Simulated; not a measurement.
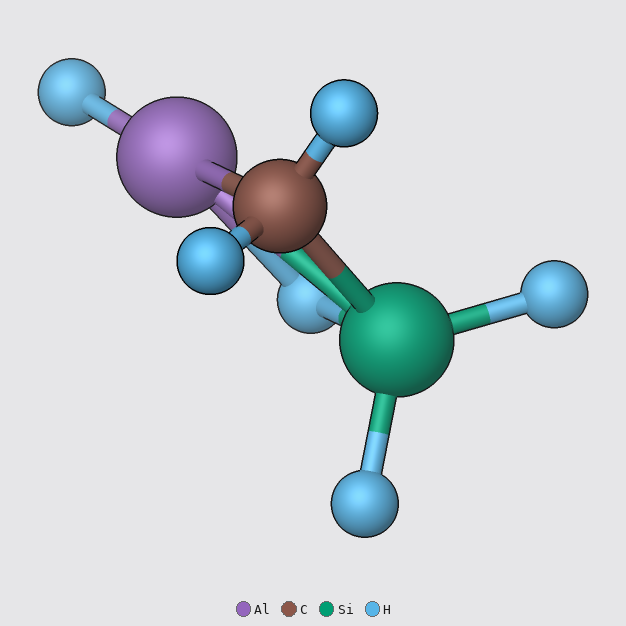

The species has charge +1 and is a spin singlet. The computed structure is the end point of a PBE0-D4/def2-TZVP optimisation. No frequency run is at hand to confirm it as a minimum. Method: RKS PBE0-D4/def2-TZVPP.

**Give the dispersion correction at this level.**

−11.3 kJ/mol.

**Estimate the HOMO energy (Kohn–Sham orbital).**

−13.54 eV.

**What is the LUMO energy (Kohn–Sham orbital)?**

−7.06 eV.

Cost: the PBE0-D4/def2-TZVPP run behind this (9 atoms in its input) took 3.5 s on 2 threads of Arm Neoverse V1. The host was shared, and the program was a development build.
